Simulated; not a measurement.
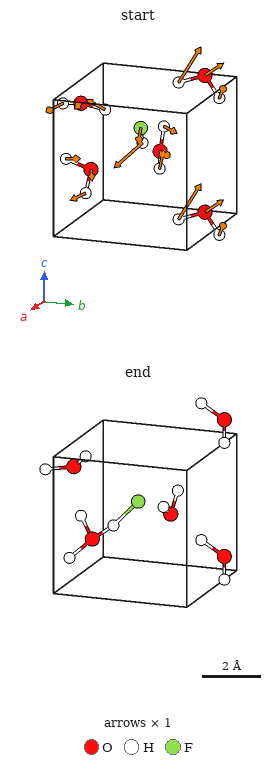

The structure of an amorphous cell of composition H9O4F before (top) and after (bottom) a relaxation, at one scale. The orange arrows give the displacements, at their true length.

Style: ball-and-stick. Shown: the cell of the calculation, slightly off an axis.

The cell holds 4 H2O + 1 HF. The run prepares the start of a later molecular dynamics calculation, from a guessed geometry.

Theory: DFT LDA, scalar-relativistic, plane waves, PAW.

The input:
```yaml
crystal:
  lattice:
    - [4.975884, 0.0, 0.0]
    - [0.0, 4.975884, 0.0]
    - [0.0, 0.0, 4.975884]
  atoms:
    - { symbol: O, position: [0.6817073, 0.0872371, 0.8978028] }
    - { symbol: H, position: [0.7095044, 0.2788821, 0.8780833] }
    - { symbol: H, position: [0.8591628, 0.017746, 0.9374244] }
    - { symbol: O, position: [0.2874816, 0.5336656, 0.4848751] }
    - { symbol: H, position: [0.3048171, 0.5683629, 0.6756235] }
    - { symbol: H, position: [0.4571627, 0.5934205, 0.4105311] }
    - { symbol: O, position: [0.8816601, 0.2368703, 0.4819455] }
    - { symbol: H, position: [0.8935442, 0.0530782, 0.5449422] }
    - { symbol: H, position: [1.0229061, 0.2501956, 0.3486737] }
    - { symbol: O, position: [0.2639108, 0.8612652, 1.0670727] }
    - { symbol: H, position: [0.2257777, 0.9545792, 0.9005563] }
    - { symbol: H, position: [0.3128422, 0.6816365, 1.0102519] }
    - { symbol: F, position: [0.9475795, 0.6349335, 0.8426164] }
    - { symbol: H, position: [0.8294197, 0.6035915, 0.700205] }
basis:
  ecutwfc: 420.0
kpoints:
  mp_grid: { grid: [1, 1, 1] }
hamiltonian:
  xc: lda
scf:
  occupations: { method: fermi_dirac, width: 0.05 }
  lower_state_search: "off"
relax:
  f_tol: 0.3
  max_steps: 15
  adjacent_minimum: "off"
```

Launched with:
```bash
dft run input.yaml --threads 1 --pin off --max-ram 3072MiB --backend cpu --events-out ev --progress --plain --runs-dir out
```

Summarise the run.

The relaxation stopped without meeting its thresholds, so the last structure isn't shown to be converged. It used up its limit of 15 steps. H12 moves most: 1.59 Å along [0 1 2]. By element the largest moves are H 1.59 Å, O 0.81 Å, F 0.72 Å. The lattice vectors keep their values. Near-neighbour distances that change, for instance: H9–O10 2.673 → 1.272 Å, O7–H14 2.139 → 1.054 Å, F13–H14 0.934 → 1.357 Å, O7–H9 0.969 → 1.146 Å. New near contacts form: O7–H14 (2.14 → 1.05 Å). Among the angles between lasting bonds that change: H8–O7–H9 104.0° → 112.4°, H5–O4–H6 104.0° → 109.3°. After 14 geometry steps the energy has fallen by 289 meV per atom. Largest force component: 1.1 eV/Å at the start, 0.7 eV/Å at the end.

Limits of the set-up: the periodic images lie only 5.0 Å apart, so the values are limited by the cell's size.

The LDA relaxation behind this (14 atoms in its input) lasted 9.7 s of wall time on one thread of Arm Neoverse V1, with a peak memory of 0.26 GiB. The host was shared, and the program was a development build.
